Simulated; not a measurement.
## Electronic structure of COS (charge +1, doublet) in real space

```xyz
3

C    -0.1955   -0.0378   -0.5818
O     0.4530   -0.8841   -0.0024
S    -1.2154   -1.5428    0.1683
```

Geometry: PBE0-D3(BJ)/def2-SVP.

These are results of isolated molecule in a Gaussian basis; Kohn-Sham density functional theory, functional PBE0, not measurements.

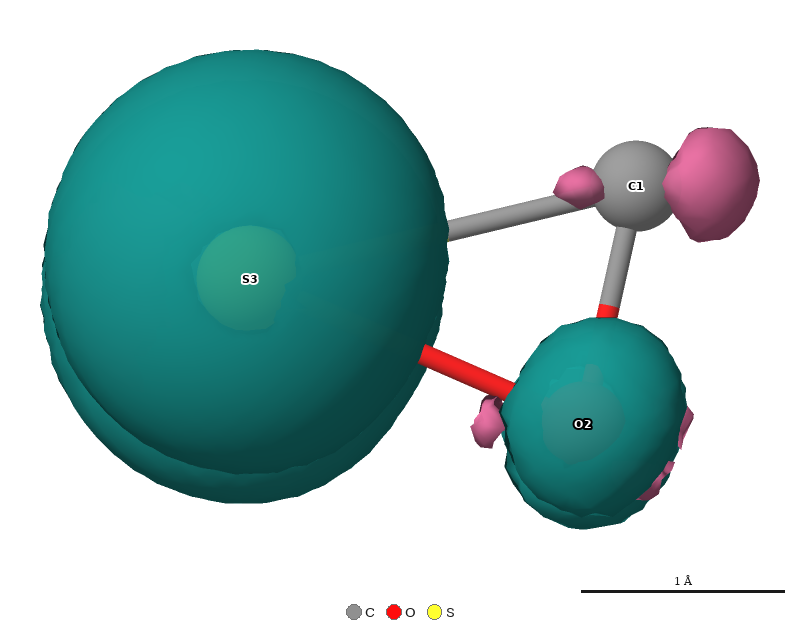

Figure 1. Isosurfaces of the spin density at +0.03 (teal) and −0.03 e/Å³ (pink), seen across its widest extent.

Q: Describe the spin distribution.

A: The unpaired spin (1 electron) lies mostly on S3 (about 0.9) and O2 (about 0.1), in electrons by Hirshfeld's partition.

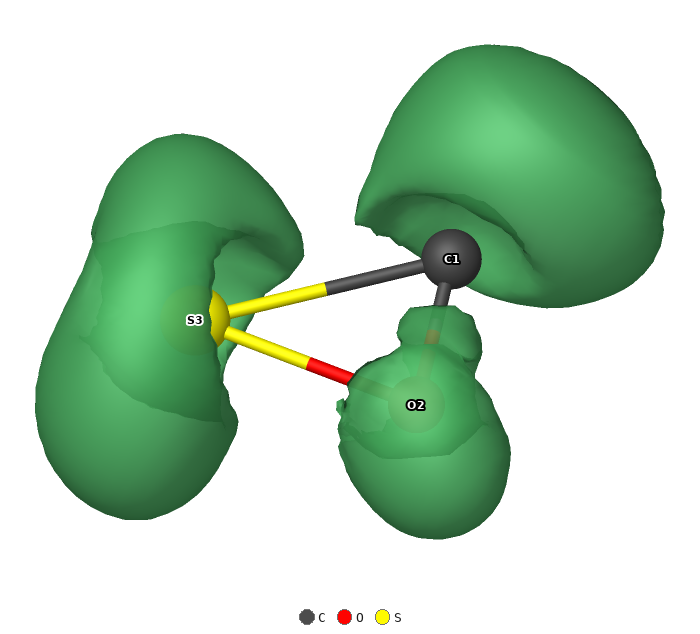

Figure 2. Isosurface of the ELF at 0.8 (green), seen at an oblique angle. Only the valence region is drawn (cores and ρ < 0.01 e/Å³ removed).

Q: Identify the bonds, lone pairs and shells in this picture.

A: The surface consists of one region on O in which the atom's valence shell and bonds are merged, one lobe on C, pointing away from the bonds (non-bonding electrons) and one region wrapped around S (its lone pairs, merged into a ring or cap). Profiles from the grid: C–O (1.21 Å): the ELF peaks at about 0.90 between the atoms; a multiple bond. S–O (1.80 Å): the ELF peaks at about 0.75 between the atoms (a shared but strongly polarised pair).

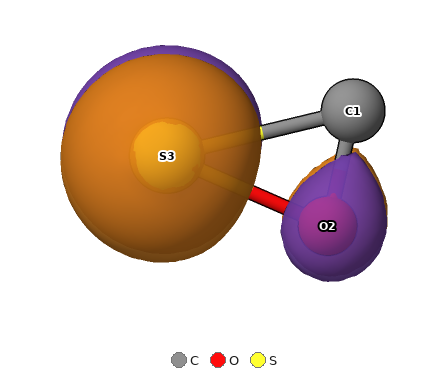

Figure 3. The HOMO−1 (α) at ±0.15 Å⁻³ᐟ² (orange and purple are the two phases), seen across its widest extent.

Q: Where does this orbital lie, and at what energy?

A: Its weight (Hirshfeld) is mainly on S3 (about 85 %) and O2 (about 10 %); it changes sign across the molecular plane (π type). Its energy is −17.37 eV.

Run time: the run behind this (3 atoms in its input) took 5.4 s of wall time on one thread of Arm Neoverse V2. Command: `dft run input.yaml --threads 1 --pin off --max-ram 2610MiB --events-out events.jsonl --progress --plain --runs-dir runs`. The host was shared with other jobs. The program was a development build.
